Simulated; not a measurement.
**C4H10OS: molecular dynamics (part 1 of 6)**

- system: C4H10OS
- method: UKS PBE0/STO-3G

It belongs to a series of runs on one base structure; here: dynamics from the start. Figures and captions count atoms from 1; the log counts them from 0 in places.

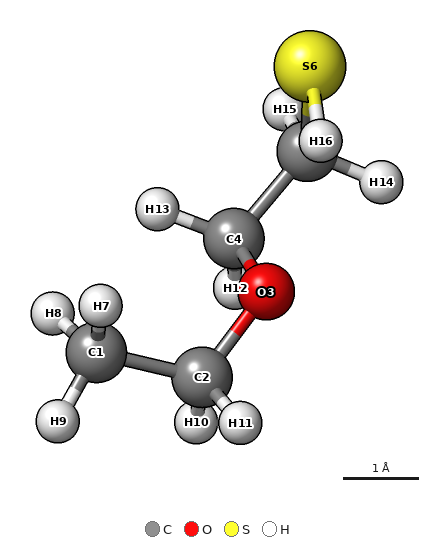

The starting structure (ball-and-stick view, seen at an oblique angle; atoms are numbered from 1 in the order of the input).

### The input
```yaml
crystal:
  periodic: [false, false, false]
  atoms:
    - { symbol: C, position_ang: [-0.490516, -1.998218, -0.832621] }
    - { symbol: C, position_ang: [-0.095168, -1.461705, 0.570872] }
    - { symbol: O, position_ang: [-0.313268, -0.031968, 0.762019] }
    - { symbol: C, position_ang: [0.703836, 0.705598, 0.018041] }
    - { symbol: C, position_ang: [0.470619, 2.212919, 0.307441] }
    - { symbol: S, position_ang: [-1.176818, 2.781379, -0.200161] }
    - { symbol: H, position_ang: [-1.518721, -1.704078, -1.078289] }
    - { symbol: H, position_ang: [0.179178, -1.618049, -1.613307] }
    - { symbol: H, position_ang: [-0.431101, -3.094173, -0.832666] }
    - { symbol: H, position_ang: [0.959129, -1.739313, 0.785134] }
    - { symbol: H, position_ang: [-0.732805, -1.952533, 1.330963] }
    - { symbol: H, position_ang: [1.72683, 0.413694, 0.343457] }
    - { symbol: H, position_ang: [0.635087, 0.521426, -1.074785] }
    - { symbol: H, position_ang: [0.643391, 2.392022, 1.381515] }
    - { symbol: H, position_ang: [1.218082, 2.798747, -0.247288] }
    - { symbol: H, position_ang: [-1.800753, 1.751452, 0.423977] }
magnetization:
  spin_polarized: true
basis:
  gaussian: { orbitals: STO-3G }
hamiltonian:
  xc: pbe0
md:
  timestep: 0.5
  n_steps: 248
  ensemble: nve
  temperature: 1500.0
  initial_velocities: maxwell_boltzmann
  seed: 750248
  masses: [{ species: H, mass: 2.014 }]
```

Launched with:
```bash
dft run input.yaml --threads 1 --pin off --max-ram 2048MiB --backend cpu --events-out ev --progress --plain --runs-dir out
```

### Log
```
Engine: dft, aarch64-unknown-linux-gnu
Functional definition: PBE0
  parameter a = 0.25
  parameter kappa = 0.804
  parameter beta = 0.06672455060314922
  exchange = (1 - a)*pbe_x(kappa = kappa, mu = beta*pi^2/3) + a*exact_x
  correlation = pbe_c(beta = beta)
654 factors; integrals over basis functions are off by at most 1.6e-5 eV
mean field evaluation 1: about -16982.9716 eV, gradient 1.1e1 eV
mean field evaluation 2: about -16982.9820 eV, gradient 1.2e1 eV
mean field evaluation 4: about -16983.7823 eV, gradient 3.6e-1 eV
mean field evaluation 8: about -16983.7272 eV, gradient 2.1e-3 eV
mean field -16983.72719201 eV, -624.1404623227 hartree, gradient 1.8e-5 eV, S^2 0.000000; 0 other end points of the search recorded, 0 dependent functions left out
the calculation of the forces begins
reference -16983.72721292 eV, -624.1404630911 hartree; 29, 29 occupied and 15, 15 virtual orbitals, 654 factors
md step     0: t =     0.00 fs  T =  1500.0 K  F+E_penalty+E_count = -16983.72719201 eV  E_kin = 2.714460 eV  conserved = -16981.01273204 eV  (23 SCF iters)
these checks for a lower state are left out or cut short: starts, cluster_reference, orbital_swaps, neighbouring_geometries, increment
654 factors; integrals over basis functions are off by at most 1.5e-5 eV
mean field evaluation 16: about -16983.6759 eV, gradient 1.6e-1 eV
mean field -16983.67609631 eV, -624.1385845902 hartree, gradient 1.8e-5 eV, S^2 0.000000; 0 other end points of the search recorded, 0 dependent functions left out
the calculation of the forces begins
reference -16983.67611722 eV, -624.1385853588 hartree; 29, 29 occupied and 15, 15 virtual orbitals, 654 factors
md step     1: t =     0.50 fs  T =  1471.7 K  F+E_penalty+E_count = -16983.67609631 eV  E_kin = 2.663269 eV  conserved = -16981.01282753 eV  (26 SCF iters)
[... from here on the SCF iterations and repeated set-up lines of each step are left out, up to the last step ...]
md step     2: t =     1.00 fs  T =  1389.5 K  F+E_penalty+E_count = -16983.52625328 eV  E_kin = 2.514412 eV  conserved = -16981.01184115 eV  (26 SCF iters)
md step     3: t =     1.50 fs  T =  1263.2 K  F+E_penalty+E_count = -16983.29571832 eV  E_kin = 2.286027 eV  conserved = -16981.00969097 eV  (27 SCF iters)
md step     4: t =     2.00 fs  T =  1112.6 K  F+E_penalty+E_count = -16983.02015318 eV  E_kin = 2.013457 eV  conserved = -16981.00669662 eV  (26 SCF iters)
md step     5: t =     2.50 fs  T =   963.5 K  F+E_penalty+E_count = -16982.74732198 eV  E_kin = 1.743650 eV  conserved = -16981.00367214 eV  (26 SCF iters)
md step     6: t =     3.00 fs  T =   841.5 K  F+E_penalty+E_count = -16982.52446971 eV  E_kin = 1.522792 eV  conserved = -16981.00167807 eV  (27 SCF iters)
md step     7: t =     3.50 fs  T =   763.2 K  F+E_penalty+E_count = -16982.38252830 eV  E_kin = 1.381092 eV  conserved = -16981.00143656 eV  (26 SCF iters)
md step     8: t =     4.00 fs  T =   730.9 K  F+E_penalty+E_count = -16982.32554148 eV  E_kin = 1.322691 eV  conserved = -16981.00285028 eV  (26 SCF iters)
md step     9: t =     4.50 fs  T =   733.2 K  F+E_penalty+E_count = -16982.33200002 eV  E_kin = 1.326903 eV  conserved = -16981.00509678 eV  (26 SCF iters)
md step    10: t =     5.00 fs  T =   751.3 K  F+E_penalty+E_count = -16982.36682476 eV  E_kin = 1.359631 eV  conserved = -16981.00719405 eV  (27 SCF iters)
md step    11: t =     5.50 fs  T =   766.7 K  F+E_penalty+E_count = -16982.39603363 eV  E_kin = 1.387510 eV  conserved = -16981.00852330 eV  (27 SCF iters)
md step    12: t =     6.00 fs  T =   766.8 K  F+E_penalty+E_count = -16982.39652668 eV  E_kin = 1.387573 eV  conserved = -16981.00895411 eV  (27 SCF iters)
md step    13: t =     6.50 fs  T =   746.1 K  F+E_penalty+E_count = -16982.35877502 eV  E_kin = 1.350104 eV  conserved = -16981.00867090 eV  (26 SCF iters)
md step    14: t =     7.00 fs  T =   705.5 K  F+E_penalty+E_count = -16982.28463621 eV  E_kin = 1.276695 eV  conserved = -16981.00794159 eV  (27 SCF iters)
md step    15: t =     7.50 fs  T =   650.2 K  F+E_penalty+E_count = -16982.18357594 eV  E_kin = 1.176592 eV  conserved = -16981.00698347 eV  (26 SCF iters)
md step    16: t =     8.00 fs  T =   587.6 K  F+E_penalty+E_count = -16982.06934955 eV  E_kin = 1.063411 eV  conserved = -16981.00593827 eV  (27 SCF iters)
md step    17: t =     8.50 fs  T =   526.5 K  F+E_penalty+E_count = -16981.95765739 eV  E_kin = 0.952752 eV  conserved = -16981.00490513 eV  (26 SCF iters)
md step    18: t =     9.00 fs  T =   475.5 K  F+E_penalty+E_count = -16981.86438042 eV  E_kin = 0.860398 eV  conserved = -16981.00398218 eV  (27 SCF iters)
md step    19: t =     9.50 fs  T =   442.4 K  F+E_penalty+E_count = -16981.80383744 eV  E_kin = 0.800550 eV  conserved = -16981.00328722 eV  (27 SCF iters)
md step    20: t =    10.00 fs  T =   433.2 K  F+E_penalty+E_count = -16981.78683227 eV  E_kin = 0.783897 eV  conserved = -16981.00293571 eV  (29 SCF iters)
md step    21: t =    10.50 fs  T =   450.8 K  F+E_penalty+E_count = -16981.81879463 eV  E_kin = 0.815794 eV  conserved = -16981.00300054 eV  (28 SCF iters)
md step    22: t =    11.00 fs  T =   494.7 K  F+E_penalty+E_count = -16981.89863163 eV  E_kin = 0.895156 eV  conserved = -16981.00347541 eV  (28 SCF iters)
md step    23: t =    11.50 fs  T =   560.6 K  F+E_penalty+E_count = -16982.01882237 eV  E_kin = 1.014553 eV  conserved = -16981.00426971 eV  (28 SCF iters)
md step    24: t =    12.00 fs  T =   641.9 K  F+E_penalty+E_count = -16982.16681786 eV  E_kin = 1.161580 eV  conserved = -16981.00523803 eV  (28 SCF iters)
md step    25: t =    12.50 fs  T =   730.0 K  F+E_penalty+E_count = -16982.32729638 eV  E_kin = 1.321068 eV  conserved = -16981.00622851 eV  (28 SCF iters)
md step    26: t =    13.00 fs  T =   816.4 K  F+E_penalty+E_count = -16982.48456923 eV  E_kin = 1.477450 eV  conserved = -16981.00711973 eV  (28 SCF iters)
md step    27: t =    13.50 fs  T =   893.4 K  F+E_penalty+E_count = -16982.62454537 eV  E_kin = 1.616703 eV  conserved = -16981.00784248 eV  (28 SCF iters)
md step    28: t =    14.00 fs  T =   954.6 K  F+E_penalty+E_count = -16982.73592749 eV  E_kin = 1.727547 eV  conserved = -16981.00838053 eV  (28 SCF iters)
md step    29: t =    14.50 fs  T =   995.7 K  F+E_penalty+E_count = -16982.81059574 eV  E_kin = 1.801838 eV  conserved = -16981.00875812 eV  (28 SCF iters)
md step    30: t =    15.00 fs  T =  1013.6 K  F+E_penalty+E_count = -16982.84334448 eV  E_kin = 1.834324 eV  conserved = -16981.00902029 eV  (28 SCF iters)
md step    31: t =    15.50 fs  T =  1006.9 K  F+E_penalty+E_count = -16982.83131470 eV  E_kin = 1.822121 eV  conserved = -16981.00919396 eV  (28 SCF iters)
md step    32: t =    16.00 fs  T =   975.0 K  F+E_penalty+E_count = -16982.77369280 eV  E_kin = 1.764457 eV  conserved = -16981.00923577 eV  (29 SCF iters)
md step    33: t =    16.50 fs  T =   919.2 K  F+E_penalty+E_count = -16982.67241460 eV  E_kin = 1.663420 eV  conserved = -16981.00899468 eV  (28 SCF iters)
md step    34: t =    17.00 fs  T =   843.3 K  F+E_penalty+E_count = -16982.53437322 eV  E_kin = 1.526139 eV  conserved = -16981.00823396 eV  (29 SCF iters)
md step    35: t =    17.50 fs  T =   755.9 K  F+E_penalty+E_count = -16982.37462903 eV  E_kin = 1.367847 eV  conserved = -16981.00678241 eV  (28 SCF iters)
md step    36: t =    18.00 fs  T =   670.6 K  F+E_penalty+E_count = -16982.21833596 eV  E_kin = 1.213547 eV  conserved = -16981.00478891 eV  (26 SCF iters)
md step    37: t =    18.50 fs  T =   605.1 K  F+E_penalty+E_count = -16982.09783451 eV  E_kin = 1.094960 eV  conserved = -16981.00287489 eV  (28 SCF iters)
md step    38: t =    19.00 fs  T =   575.3 K  F+E_penalty+E_count = -16982.04300330 eV  E_kin = 1.041068 eV  conserved = -16981.00193576 eV  (29 SCF iters)
md step    39: t =    19.50 fs  T =   588.8 K  F+E_penalty+E_count = -16982.06810283 eV  E_kin = 1.065540 eV  conserved = -16981.00256330 eV  (28 SCF iters)
md step    40: t =    20.00 fs  T =   640.3 K  F+E_penalty+E_count = -16982.16331120 eV  E_kin = 1.158745 eV  conserved = -16981.00456605 eV  (28 SCF iters)
md step    41: t =    20.50 fs  T =   713.2 K  F+E_penalty+E_count = -16982.29764466 eV  E_kin = 1.290581 eV  conserved = -16981.00706362 eV  (28 SCF iters)
md step    42: t =    21.00 fs  T =   786.2 K  F+E_penalty+E_count = -16982.43189374 eV  E_kin = 1.422821 eV  conserved = -16981.00907235 eV  (27 SCF iters)
md step    43: t =    21.50 fs  T =   841.8 K  F+E_penalty+E_count = -16982.53336789 eV  E_kin = 1.523342 eV  conserved = -16981.01002607 eV  (27 SCF iters)
md step    44: t =    22.00 fs  T =   870.3 K  F+E_penalty+E_count = -16982.58488249 eV  E_kin = 1.574998 eV  conserved = -16981.00988459 eV  (27 SCF iters)
md step    45: t =    22.50 fs  T =   871.5 K  F+E_penalty+E_count = -16982.58597411 eV  E_kin = 1.577019 eV  conserved = -16981.00895547 eV  (27 SCF iters)
md step    46: t =    23.00 fs  T =   851.6 K  F+E_penalty+E_count = -16982.54869039 eV  E_kin = 1.541031 eV  conserved = -16981.00765904 eV  (27 SCF iters)
md step    47: t =    23.50 fs  T =   820.6 K  F+E_penalty+E_count = -16982.49135308 eV  E_kin = 1.484979 eV  conserved = -16981.00637371 eV  (27 SCF iters)
md step    48: t =    24.00 fs  T =   788.7 K  F+E_penalty+E_count = -16982.43268252 eV  E_kin = 1.427306 eV  conserved = -16981.00537626 eV  (27 SCF iters)
md step    49: t =    24.50 fs  T =   764.0 K  F+E_penalty+E_count = -16982.38739953 eV  E_kin = 1.382579 eV  conserved = -16981.00482084 eV  (27 SCF iters)
md step    50: t =    25.00 fs  T =   751.0 K  F+E_penalty+E_count = -16982.36370622 eV  E_kin = 1.358961 eV  conserved = -16981.00474500 eV  (27 SCF iters)
md step    51: t =    25.50 fs  T =   750.2 K  F+E_penalty+E_count = -16982.36262823 eV  E_kin = 1.357561 eV  conserved = -16981.00506738 eV  (27 SCF iters)
md step    52: t =    26.00 fs  T =   758.9 K  F+E_penalty+E_count = -16982.37906016 eV  E_kin = 1.373415 eV  conserved = -16981.00564558 eV  (27 SCF iters)
md step    53: t =    26.50 fs  T =   772.4 K  F+E_penalty+E_count = -16982.40398845 eV  E_kin = 1.397692 eV  conserved = -16981.00629661 eV  (27 SCF iters)
md step    54: t =    27.00 fs  T =   785.0 K  F+E_penalty+E_count = -16982.42734499 eV  E_kin = 1.420515 eV  conserved = -16981.00683009 eV  (27 SCF iters)
md step    55: t =    27.50 fs  T =   792.3 K  F+E_penalty+E_count = -16982.44082333 eV  E_kin = 1.433704 eV  conserved = -16981.00711977 eV  (27 SCF iters)
md step    56: t =    28.00 fs  T =   791.7 K  F+E_penalty+E_count = -16982.43989675 eV  E_kin = 1.432782 eV  conserved = -16981.00711440 eV  (25 SCF iters)
md step    57: t =    28.50 fs  T =   783.5 K  F+E_penalty+E_count = -16982.42462978 eV  E_kin = 1.417783 eV  conserved = -16981.00684640 eV  (27 SCF iters)
md step    58: t =    29.00 fs  T =   769.6 K  F+E_penalty+E_count = -16982.39913547 eV  E_kin = 1.392691 eV  conserved = -16981.00644433 eV  (27 SCF iters)
md step    59: t =    29.50 fs  T =   753.6 K  F+E_penalty+E_count = -16982.36978648 eV  E_kin = 1.363723 eV  conserved = -16981.00606315 eV  (26 SCF iters)
md step    60: t =    30.00 fs  T =   738.8 K  F+E_penalty+E_count = -16982.34280305 eV  E_kin = 1.336937 eV  conserved = -16981.00586615 eV  (27 SCF iters)
md step    61: t =    30.50 fs  T =   727.1 K  F+E_penalty+E_count = -16982.32179308 eV  E_kin = 1.315822 eV  conserved = -16981.00597155 eV  (26 SCF iters)
md step    62: t =    31.00 fs  T =   718.1 K  F+E_penalty+E_count = -16982.30599131 eV  E_kin = 1.299575 eV  conserved = -16981.00641672 eV  (26 SCF iters)
md step    63: t =    31.50 fs  T =   708.8 K  F+E_penalty+E_count = -16982.28979163 eV  E_kin = 1.282667 eV  conserved = -16981.00712447 eV  (26 SCF iters)
md step    64: t =    32.00 fs  T =   694.1 K  F+E_penalty+E_count = -16982.26403746 eV  E_kin = 1.256151 eV  conserved = -16981.00788679 eV  (26 SCF iters)
md step    65: t =    32.50 fs  T =   669.1 K  F+E_penalty+E_count = -16982.21928050 eV  E_kin = 1.210904 eV  conserved = -16981.00837668 eV  (26 SCF iters)
md step    66: t =    33.00 fs  T =   631.3 K  F+E_penalty+E_count = -16982.15071608 eV  E_kin = 1.142488 eV  conserved = -16981.00822794 eV  (26 SCF iters)
md step    67: t =    33.50 fs  T =   583.7 K  F+E_penalty+E_count = -16982.06344286 eV  E_kin = 1.056218 eV  conserved = -16981.00722467 eV  (26 SCF iters)
md step    68: t =    34.00 fs  T =   535.8 K  F+E_penalty+E_count = -16981.97519881 eV  E_kin = 0.969654 eV  conserved = -16981.00554497 eV  (26 SCF iters)
md step    69: t =    34.50 fs  T =   502.5 K  F+E_penalty+E_count = -16981.91315833 eV  E_kin = 0.909304 eV  conserved = -16981.00385402 eV  (26 SCF iters)
md step    70: t =    35.00 fs  T =   497.7 K  F+E_penalty+E_count = -16981.90375852 eV  E_kin = 0.900732 eV  conserved = -16981.00302676 eV  (26 SCF iters)
md step    71: t =    35.50 fs  T =   528.4 K  F+E_penalty+E_count = -16981.95985386 eV  E_kin = 0.956294 eV  conserved = -16981.00356032 eV  (26 SCF iters)
md step    72: t =    36.00 fs  T =   590.4 K  F+E_penalty+E_count = -16982.07352603 eV  E_kin = 1.068344 eV  conserved = -16981.00518172 eV  (26 SCF iters)
md step    73: t =    36.50 fs  T =   670.3 K  F+E_penalty+E_count = -16982.21998303 eV  E_kin = 1.212923 eV  conserved = -16981.00705958 eV  (26 SCF iters)
md step    74: t =    37.00 fs  T =   752.2 K  F+E_penalty+E_count = -16982.36960611 eV  E_kin = 1.361198 eV  conserved = -16981.00840800 eV  (26 SCF iters)
md step    75: t =    37.50 fs  T =   823.8 K  F+E_penalty+E_count = -16982.49967573 eV  E_kin = 1.490756 eV  conserved = -16981.00891939 eV  (26 SCF iters)
md step    76: t =    38.00 fs  T =   879.0 K  F+E_penalty+E_count = -16982.59943679 eV  E_kin = 1.590673 eV  conserved = -16981.00876389 eV  (24 SCF iters)
md step    77: t =    38.50 fs  T =   917.2 K  F+E_penalty+E_count = -16982.66813943 eV  E_kin = 1.659815 eV  conserved = -16981.00832398 eV  (26 SCF iters)
md step    78: t =    39.00 fs  T =   940.4 K  F+E_penalty+E_count = -16982.70967334 eV  E_kin = 1.701726 eV  conserved = -16981.00794708 eV  (26 SCF iters)
md step    79: t =    39.50 fs  T =   950.4 K  F+E_penalty+E_count = -16982.72761892 eV  E_kin = 1.719837 eV  conserved = -16981.00778151 eV  (26 SCF iters)
md step    80: t =    40.00 fs  T =   947.8 K  F+E_penalty+E_count = -16982.72291590 eV  E_kin = 1.715119 eV  conserved = -16981.00779671 eV  (27 SCF iters)
md step    81: t =    40.50 fs  T =   931.9 K  F+E_penalty+E_count = -16982.69420916 eV  E_kin = 1.686357 eV  conserved = -16981.00785197 eV  (27 SCF iters)
md step    82: t =    41.00 fs  T =   901.9 K  F+E_penalty+E_count = -16982.63985826 eV  E_kin = 1.632068 eV  conserved = -16981.00779026 eV  (27 SCF iters)
md step    83: t =    41.50 fs  T =   858.0 K  F+E_penalty+E_count = -16982.56023836 eV  E_kin = 1.552729 eV  conserved = -16981.00750887 eV  (27 SCF iters)
md step    84: t =    42.00 fs  T =   802.5 K  F+E_penalty+E_count = -16982.45928688 eV  E_kin = 1.452303 eV  conserved = -16981.00698397 eV  (27 SCF iters)
md step    85: t =    42.50 fs  T =   739.7 K  F+E_penalty+E_count = -16982.34485375 eV  E_kin = 1.338586 eV  conserved = -16981.00626728 eV  (27 SCF iters)
md step    86: t =    43.00 fs  T =   675.5 K  F+E_penalty+E_count = -16982.22790404 eV  E_kin = 1.222444 eV  conserved = -16981.00545994 eV  (28 SCF iters)
md step    87: t =    43.50 fs  T =   616.8 K  F+E_penalty+E_count = -16982.12093165 eV  E_kin = 1.116246 eV  conserved = -16981.00468585 eV  (27 SCF iters)
md step    88: t =    44.00 fs  T =   570.2 K  F+E_penalty+E_count = -16982.03600901 eV  E_kin = 1.031943 eV  conserved = -16981.00406637 eV  (27 SCF iters)
md step    89: t =    44.50 fs  T =   541.1 K  F+E_penalty+E_count = -16981.98285705 eV  E_kin = 0.979153 eV  conserved = -16981.00370378 eV  (27 SCF iters)
md step    90: t =    45.00 fs  T =   532.4 K  F+E_penalty+E_count = -16981.96720662 eV  E_kin = 0.963530 eV  conserved = -16981.00367615 eV  (28 SCF iters)
md step    91: t =    45.50 fs  T =   544.6 K  F+E_penalty+E_count = -16981.98959560 eV  E_kin = 0.985567 eV  conserved = -16981.00402814 eV  (28 SCF iters)
md step    92: t =    46.00 fs  T =   574.7 K  F+E_penalty+E_count = -16982.04470565 eV  E_kin = 1.039936 eV  conserved = -16981.00476970 eV  (28 SCF iters)
md step    93: t =    46.50 fs  T =   616.4 K  F+E_penalty+E_count = -16982.12130922 eV  E_kin = 1.115446 eV  conserved = -16981.00586354 eV  (28 SCF iters)
md step    94: t =    47.00 fs  T =   660.8 K  F+E_penalty+E_count = -16982.20299732 eV  E_kin = 1.195787 eV  conserved = -16981.00721081 eV  (26 SCF iters)
md step    95: t =    47.50 fs  T =   697.0 K  F+E_penalty+E_count = -16982.26994373 eV  E_kin = 1.261323 eV  conserved = -16981.00862026 eV  (28 SCF iters)
md step    96: t =    48.00 fs  T =   714.1 K  F+E_penalty+E_count = -16982.30206368 eV  E_kin = 1.292271 eV  conserved = -16981.00979282 eV  (28 SCF iters)
md step    97: t =    48.50 fs  T =   703.7 K  F+E_penalty+E_count = -16982.28375166 eV  E_kin = 1.273416 eV  conserved = -16981.01033539 eV  (28 SCF iters)
md step    98: t =    49.00 fs  T =   663.1 K  F+E_penalty+E_count = -16982.20981354 eV  E_kin = 1.199951 eV  conserved = -16981.00986285 eV  (28 SCF iters)
md step    99: t =    49.50 fs  T =   598.3 K  F+E_penalty+E_count = -16982.09092737 eV  E_kin = 1.082712 eV  conserved = -16981.00821524 eV  (28 SCF iters)
md step   100: t =    50.00 fs  T =   524.8 K  F+E_penalty+E_count = -16981.95541396 eV  E_kin = 0.949710 eV  conserved = -16981.00570395 eV  (28 SCF iters)
md step   101: t =    50.50 fs  T =   464.6 K  F+E_penalty+E_count = -16981.84386454 eV  E_kin = 0.840690 eV  conserved = -16981.00317451 eV  (28 SCF iters)
md step   102: t =    51.00 fs  T =   439.0 K  F+E_penalty+E_count = -16981.79608745 eV  E_kin = 0.794412 eV  conserved = -16981.00167525 eV  (28 SCF iters)
md step   103: t =    51.50 fs  T =   460.7 K  F+E_penalty+E_count = -16981.83546335 eV  E_kin = 0.833617 eV  conserved = -16981.00184666 eV  (28 SCF iters)
md step   104: t =    52.00 fs  T =   528.2 K  F+E_penalty+E_count = -16981.95943259 eV  E_kin = 0.955894 eV  conserved = -16981.00353840 eV  (28 SCF iters)
md step   105: t =    52.50 fs  T =   627.5 K  F+E_penalty+E_count = -16982.14155068 eV  E_kin = 1.135563 eV  conserved = -16981.00598780 eV  (28 SCF iters)
md step   106: t =    53.00 fs  T =   737.3 K  F+E_penalty+E_count = -16982.34267722 eV  E_kin = 1.334333 eV  conserved = -16981.00834417 eV  (28 SCF iters)
md step   107: t =    53.50 fs  T =   836.6 K  F+E_penalty+E_count = -16982.52396664 eV  E_kin = 1.513923 eV  conserved = -16981.01004397 eV  (28 SCF iters)
md step   108: t =    54.00 fs  T =   909.1 K  F+E_penalty+E_count = -16982.65594066 eV  E_kin = 1.645055 eV  conserved = -16981.01088547 eV  (28 SCF iters)
md step   109: t =    54.50 fs  T =   945.6 K  F+E_penalty+E_count = -16982.72220140 eV  E_kin = 1.711279 eV  conserved = -16981.01092208 eV  (27 SCF iters)
md step   110: t =    55.00 fs  T =   944.3 K  F+E_penalty+E_count = -16982.71914728 eV  E_kin = 1.708821 eV  conserved = -16981.01032646 eV  (27 SCF iters)
md step   111: t =    55.50 fs  T =   908.6 K  F+E_penalty+E_count = -16982.65361052 eV  E_kin = 1.644305 eV  conserved = -16981.00930509 eV  (27 SCF iters)
md step   112: t =    56.00 fs  T =   846.4 K  F+E_penalty+E_count = -16982.53975895 eV  E_kin = 1.531702 eV  conserved = -16981.00805672 eV  (27 SCF iters)
md step   113: t =    56.50 fs  T =   767.7 K  F+E_penalty+E_count = -16982.39598596 eV  E_kin = 1.389236 eV  conserved = -16981.00675017 eV  (26 SCF iters)
md step   114: t =    57.00 fs  T =   683.4 K  F+E_penalty+E_count = -16982.24216092 eV  E_kin = 1.236639 eV  conserved = -16981.00552192 eV  (27 SCF iters)
md step   115: t =    57.50 fs  T =   603.9 K  F+E_penalty+E_count = -16982.09736932 eV  E_kin = 1.092898 eV  conserved = -16981.00447103 eV  (27 SCF iters)
md step   116: t =    58.00 fs  T =   538.5 K  F+E_penalty+E_count = -16981.97818407 eV  E_kin = 0.974516 eV  conserved = -16981.00366837 eV  (27 SCF iters)
```

Timing: the PBE0/STO-3G dynamics run behind this (16 atoms in its input) took 38 min on one thread of Arm Neoverse N1, with a peak memory of 0.17 GiB. The host was shared with other jobs. The program was a development build.
